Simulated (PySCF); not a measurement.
**C$_{5}$H$_{8}$OS: one change and its effect**

System: C$_{5}$H$_{8}$OS.
Method of the first run: GIAO BP86/pcSseg-1 NMR shielding, non-relativistic, gas phase (PySCF 2.14.0).

The geometry comes from this level: GFN2-xTB. Text and figures count atoms from 1; the logs count them from 0 in places.

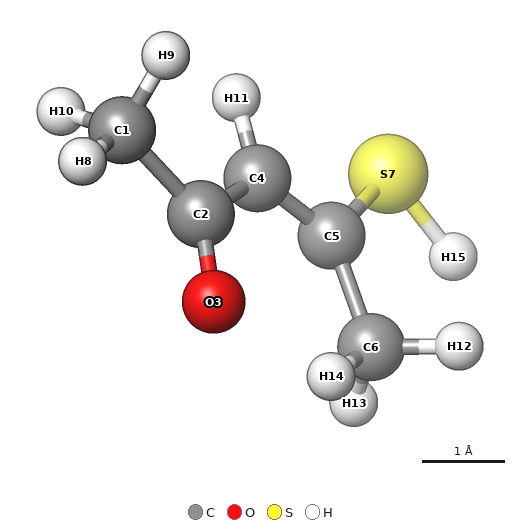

Fig. 1: The input geometry (ball-and-stick view, seen at a tilt; atoms are numbered from 1 in the order of the input). Bond lengths as drawn: C–C 1.34 to 1.51 Å, C–H 1.08 to 1.09 Å, C–O 1.22 Å, C–S 1.77 Å and H–S 1.33 Å.

### Input, the first run
```
{"job": {"kind": "nmr", "xc": "BP86", "basis": "pcSseg-1", "pop": false}, "charge": 0, "multiplicity": 1}
C     -2.578196     0.434522     0.288394
C     -1.257358    -0.279089     0.111849
O     -1.191625    -1.490135     0.035671
C     -0.114619     0.631156     0.046698
C      1.173919     0.279412    -0.106121
C      1.698743    -1.104249    -0.239255
S      2.373221     1.575564    -0.155805
H     -3.387937    -0.288925     0.328293
H     -2.562235     1.014972     1.208690
H     -2.740512     1.118604    -0.542134
H     -0.351682     1.682812     0.131593
H      2.403577    -1.320182     0.564147
H      2.218730    -1.221396    -1.190442
H      0.875055    -1.811975    -0.192583
H      3.436505     0.786898    -0.310908
```

The first line tells a small driver script what to run in PySCF; the rest is the geometry in Å.

Command:
```bash
OMP_NUM_THREADS=1 python <driver script> task.json out
```

Hardware: 1 CPU thread, shared host.

### Output (the first run)
```
coarse grid: 13104 points
cycle   1  E = -668.4825595406  dE =  8.178e-01  |g| = 9.417e-01  |ddm| = 3.641e+00
cycle   2  E = -664.9907360112  dE =  3.492e+00  |g| = 2.972e+00  |ddm| = 7.498e+00
cycle   3  E = -668.2800879764  dE = -3.289e+00  |g| = 1.069e+00  |ddm| = 7.533e+00
cycle   4  E = -668.6490406548  dE = -3.690e-01  |g| = 2.913e-01  |ddm| = 1.154e+00
cycle   5  E = -668.6469453298  dE =  2.095e-03  |g| = 2.939e-01  |ddm| = 4.136e-01
cycle   6  E = -668.6705069350  dE = -2.356e-02  |g| = 8.748e-02  |ddm| = 3.655e-01
cycle   7  E = -668.6716036410  dE = -1.097e-03  |g| = 4.584e-02  |ddm| = 1.198e-01
cycle   8  E = -668.6721311827  dE = -5.275e-04  |g| = 1.579e-02  |ddm| = 5.078e-02
cycle   9  E = -668.6721825518  dE = -5.137e-05  |g| = 8.138e-03  |ddm| = 2.340e-02
cycle  10  E = -668.6721985039  dE = -1.595e-05  |g| = 2.262e-03  |ddm| = 9.199e-03
cycle  11  E = -668.6721996714  dE = -1.167e-06  |g| = 5.058e-04  |ddm| = 2.796e-03
final grid: 121976 points
cycle  12  E = -668.7495545148  dE = -4.779e-05  |g| = 8.573e-03  |ddm| = 5.611e-02
cycle  13  E = -668.7494732555  dE =  8.126e-05  |g| = 2.170e-02  |ddm| = 2.457e-02
cycle  14  E = -668.7495663534  dE = -9.310e-05  |g| = 3.768e-03  |ddm| = 2.150e-02
cycle  15  E = -668.7495696382  dE = -3.285e-06  |g| = 3.975e-04  |ddm| = 4.128e-03
cycle  16  E = -668.7495696431  dE = -4.934e-09  |g| = 2.377e-04  |ddm| = 8.785e-04
cycle  17  E = -668.7495696600  dE = -1.690e-08  |g| = 7.769e-05  |ddm| = 3.767e-04
cycle  18  E = -668.7495696875  dE = -2.743e-08  |g| = 3.290e-05  |ddm| = 9.524e-05
cycle  19  E = -668.7495696877  dE = -2.598e-10  |g| = 7.680e-06  |ddm| = 3.699e-05
converged SCF energy = -668.7495696877

GIAO shielding tensors (ppm)
atom      isotropic    diamagn.    paramagn.     s11        s22        s33       span
  0 C      146.192     253.175    -106.983    121.594    132.239    184.743     63.148
  1 C      -11.011     246.592    -257.603    -89.851    -34.460     91.278    181.130
  2 O     -264.243     404.036    -668.279   -811.484   -329.920    348.675   1160.159
  3 C       60.096     259.283    -199.187    -36.111     78.820    137.579    173.691
  4 C       15.221     262.623    -247.402    -67.794    -18.102    131.559    199.354
  5 C      157.561     249.849     -92.288    137.210    152.212    183.260     46.049
  6 S      407.988    1056.277    -648.289    242.780    312.277    668.907    426.126
  7 H       29.884      28.749       1.135     27.030     28.331     34.290      7.260
  8 H       29.301      29.827      -0.526     26.357     29.166     32.379      6.022
  9 H       29.303      29.829      -0.526     26.354     29.177     32.376      6.022
 10 H       25.421      34.956      -9.535     20.898     23.042     32.323     11.425
 11 H       30.038      30.015       0.023     26.371     28.970     34.774      8.403
 12 H       30.033      30.010       0.024     26.376     28.950     34.774      8.398
 13 H       26.188      31.351      -5.163     18.481     26.186     33.898     15.417
 14 H       28.751      30.188      -1.437     23.250     28.501     34.502     11.252
```

The input of the second run differs as follows (lines with − go, lines with + come):
```diff
+"solvent": "dimethylsulfoxide"
```

What does this change do to the results?

The total energy of the second run is 6.4 kcal/mol lower: the change of the electrostatic solvation energy at this fixed geometry, without cavity or dispersion terms. The HOMO goes from −5.58 to −5.72 eV. The dipole moment goes from 2.09 to 3.05 D. Of all shieldings, the largest change is that of O3, by +45.9 ppm. The reaction field of the continuum polarises the molecule further, so the dipole moment is larger in solution. The SCF takes 16 iterations against 19.

### Output (the second run)
```
coarse grid: 13104 points
cycle   1  E = -668.5102331664  dE =  7.907e-01  |g| = 9.168e-01  |ddm| = 3.639e+00
cycle   2  E = -667.6625490055  dE =  8.477e-01  |g| = 2.105e+00  |ddm| = 4.030e+00
cycle   3  E = -668.6388796390  dE = -9.763e-01  |g| = 4.256e-01  |ddm| = 3.624e+00
cycle   4  E = -668.6796643227  dE = -4.078e-02  |g| = 1.046e-01  |ddm| = 4.667e-01
cycle   5  E = -668.6816343280  dE = -1.970e-03  |g| = 5.712e-02  |ddm| = 1.410e-01
cycle   6  E = -668.6824085366  dE = -7.742e-04  |g| = 1.632e-02  |ddm| = 6.505e-02
cycle   7  E = -668.6824628257  dE = -5.429e-05  |g| = 8.315e-03  |ddm| = 2.014e-02
cycle   8  E = -668.6824796451  dE = -1.682e-05  |g| = 1.802e-03  |ddm| = 9.121e-03
cycle   9  E = -668.6824804872  dE = -8.420e-07  |g| = 4.294e-04  |ddm| = 2.275e-03
final grid: 121976 points
cycle  10  E = -668.7597736527  dE = -4.666e-05  |g| = 8.889e-03  |ddm| = 5.455e-02
cycle  11  E = -668.7596900610  dE =  8.359e-05  |g| = 2.210e-02  |ddm| = 2.542e-02
cycle  12  E = -668.7597881623  dE = -9.810e-05  |g| = 2.823e-03  |ddm| = 2.050e-02
cycle  13  E = -668.7597899528  dE = -1.791e-06  |g| = 2.969e-04  |ddm| = 2.755e-03
cycle  14  E = -668.7597899653  dE = -1.255e-08  |g| = 1.609e-04  |ddm| = 5.484e-04
cycle  15  E = -668.7597899723  dE = -6.998e-09  |g| = 4.692e-05  |ddm| = 2.251e-04
cycle  16  E = -668.7597899728  dE = -4.827e-10  |g| = 2.078e-05  |ddm| = 5.529e-05
converged SCF energy = -668.7597899728

GIAO shielding tensors (ppm)
atom      isotropic    diamagn.    paramagn.     s11        s22        s33       span
  0 C      145.472     252.630    -107.158    120.780    130.220    185.417     64.637
  1 C      -14.967     247.019    -261.986    -88.387    -48.373     91.860    180.247
  2 O     -218.351     405.868    -624.219   -717.820   -282.819    345.587   1063.407
  3 C       59.342     259.500    -200.158    -37.813     78.206    137.633    175.445
  4 C       10.407     262.606    -252.199    -73.068    -26.873    131.162    204.230
  5 C      157.648     250.622     -92.975    136.378    153.585    182.980     46.602
  6 S      415.637    1056.622    -640.984    237.730    332.495    676.686    438.955
  7 H       30.022      28.655       1.367     27.169     28.497     34.398      7.229
  8 H       29.009      29.385      -0.376     25.986     28.827     32.214      6.227
  9 H       29.011      29.387      -0.377     25.983     28.838     32.211      6.228
 10 H       25.129      34.829      -9.700     20.715     22.647     32.026     11.311
 11 H       29.697      29.740      -0.044     25.913     28.665     34.512      8.598
 12 H       29.694      29.736      -0.042     25.920     28.647     34.514      8.594
 13 H       26.609      32.081      -5.472     18.932     26.819     34.075     15.143
 14 H       27.726      29.354      -1.629     22.076     27.219     33.882     11.805
```

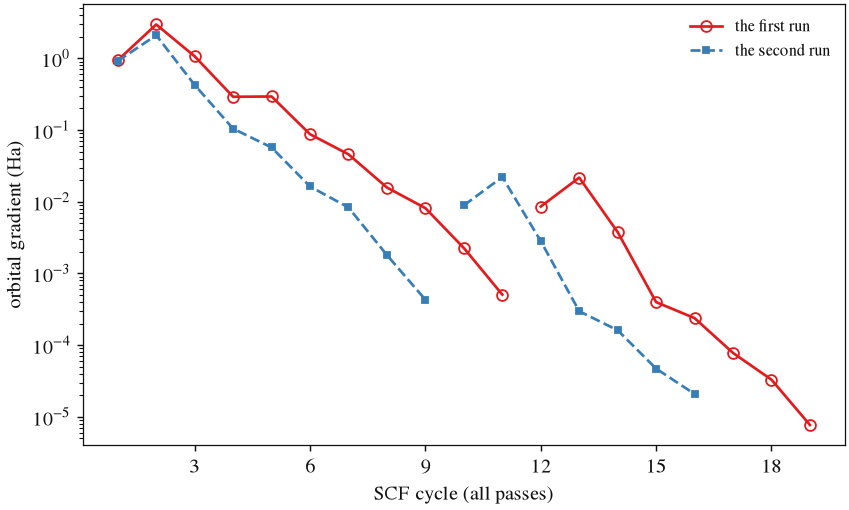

Fig. 2: Convergence of the two runs: orbital gradient against the SCF cycle. A break in a curve parts two SCF passes (coarse and final grid). The first run takes 19 cycles in all, and the second run takes 16.

### The two runs side by side

| quantity | the first run | the second run |
| --- | --- | --- |
| outcome | converged | converged |
| total energy (hartree) | −668.749570 | −668.759790 |
| HOMO (eV) | −5.58 | −5.72 |
| LUMO (eV) | −2.49 | −2.46 |
| dipole moment (D) | 2.09 | 3.05 |
| shielding of C1 (ppm) | 146.2 | 145.5 |
| shielding of C2 (ppm) | −11.0 | −15.0 |
| shielding of O3 (ppm) | −264.2 | −218.4 |
| shielding of C4 (ppm) | 60.1 | 59.3 |
| shielding of C5 (ppm) | 15.2 | 10.4 |
| shielding of S7 (ppm) | 408.0 | 415.6 |
| shielding of H15 (ppm) | 28.8 | 27.7 |
| SCF iterations | 19 | 16 |
| basis functions | 166 | 166 |
| wall time (shared host) | 31 s | 14 s |

Hardware for the timed runs behind this: one thread of Arm Neoverse V1. The machines were shared with other jobs.
